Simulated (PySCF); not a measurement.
# C5H11FO2Si (SMILES CO/C=C(/CCF)[SiH2]O): what the fields show

```xyz
20

C     3.0097   -0.0839    0.5618
O     1.7224    0.4821    0.4988
C     0.7085   -0.3968    0.2266
C    -0.5597   -0.0179    0.0865
C    -1.5821   -1.0705   -0.2485
C    -1.7228   -1.2196   -1.7607
F    -0.5587   -1.7159   -2.3006
Si   -1.1254    1.7777    0.2091
O     0.1156    2.8089    0.0557
H     3.6987    0.7328    0.7712
H     3.2824   -0.5546   -0.3882
H     3.0776   -0.8281    1.3623
H     1.0128   -1.4369    0.1377
H    -1.2940   -2.0395    0.1668
H    -2.5556   -0.7915    0.1543
H    -1.9027   -0.2527   -2.2394
H    -2.5120   -1.9309   -2.0267
H    -2.0343    2.1140   -0.8874
H    -1.7813    1.9596    1.5102
H     0.9956    2.4742    0.2231
```

Geometry: GFN2-xTB.

Computed with PBE0/pcSseg-1, SCF density, gas phase, non-relativistic in PySCF.

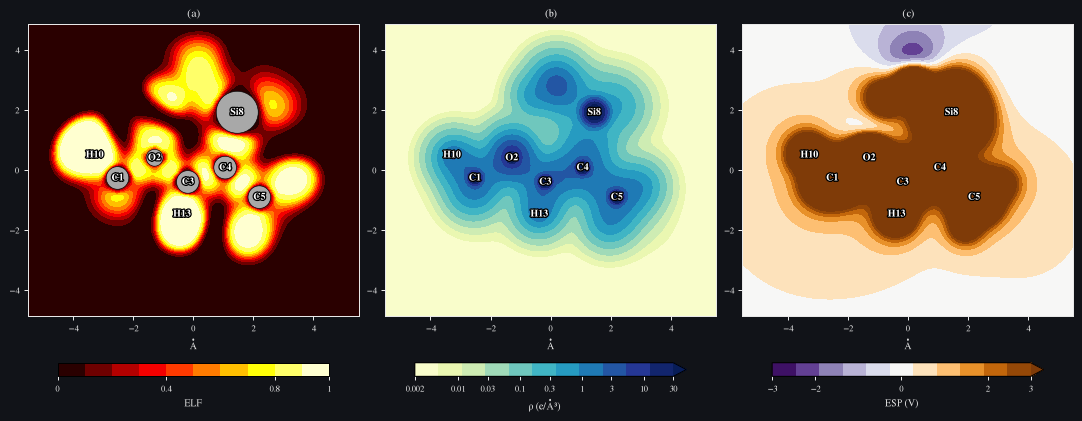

Figure 1. (a) electron localisation function; (b) electron density; (c) molecular electrostatic potential on the plane of atoms O2, C3 and H13. Grey discs cover the atomic cores in the ELF map.

**Describe what can be read from this map.**

The plane passes through C, O, Si and H nuclei. C–C (1.33 Å): ρ at the midpoint is about 2.3 e/Å³; the ELF peaks at about 0.95 between the atoms: a multiple bond. C–O (1.37 Å): the density is about 2.3 e/Å³ at the midpoint, with its minimum of 1.9 e/Å³ about 0.5 Å from C; the ELF peaks at about 0.90 between the atoms; a shared but strongly polarised pair. C–Si (1.89 Å): ρ at the midpoint is about 0.93 e/Å³; the ELF peaks at about 0.95 between the atoms; localised, covalent bonding. C–C (1.51 Å): ρ is about 1.7 e/Å³ halfway; the ELF peaks at about 0.95 between the atoms (a shared electron pair). The ELF also peaks beside O2 and O9, away from the bonds: lone-pair regions. In this plane, outside the dense part of the molecule, the potential is most negative (−2.1 V) near O9, which lies off the plane.

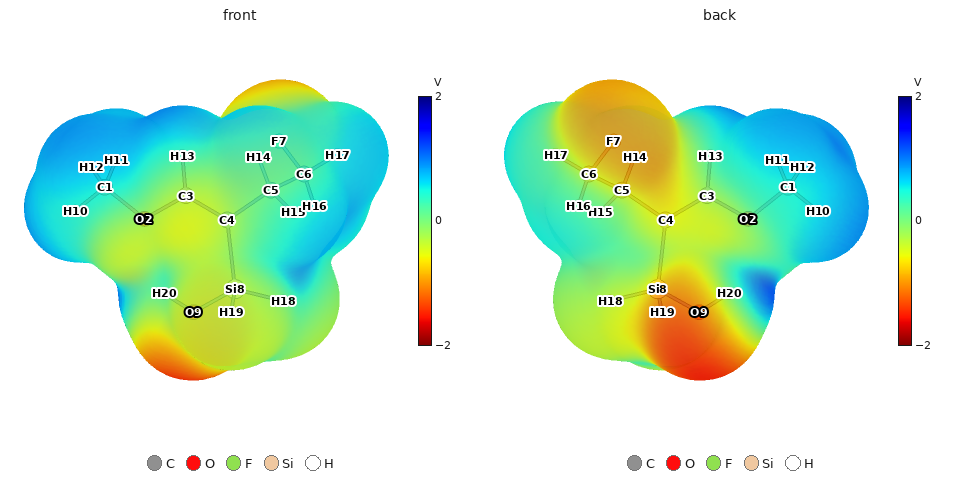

Figure 2. The electrostatic potential painted on the density surface at 0.001 e/bohr³, seen from the front and from behind; red is negative and blue positive.

**Which sites attract a positive test charge, and which a negative one?**

A positive charge is drawn to the negative regions and a negative charge to the positive ones. The most negative region (about −1.5 V) lies over O9, the most positive (about +1.1 V) over H20. O9 is a likely acceptor of a hydrogen bond.

Cost: the PBE0/pcSseg-1 NMR shielding run behind this (20 atoms in its input) took 50 s of wall time on one thread of Arm Neoverse V1, with a peak memory of 1.1 GiB. The host was shared, so the time is rough.
